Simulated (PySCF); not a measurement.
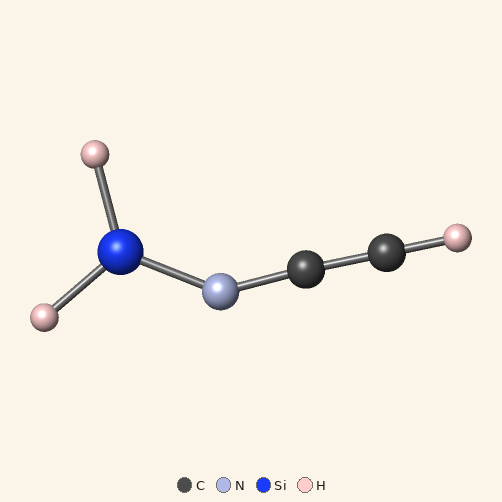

The geometry was computed by an optimisation with PBE0-D4/def2-TZVP. No frequency run is at hand to confirm it as a minimum. Level of theory: RKS PBE-D4/def2-TZVPP, density fitting (PySCF 2.14.0).

Predict the main results.

The species is C2H3NSi.
- dispersion correction: −13.3 kJ/mol

Time and hardware: the PBE-D4/def2-TZVPP run behind this (7 atoms in its input) took 10 s of wall time on 2 threads of AMD EPYC 7B13. The host was shared with other jobs.
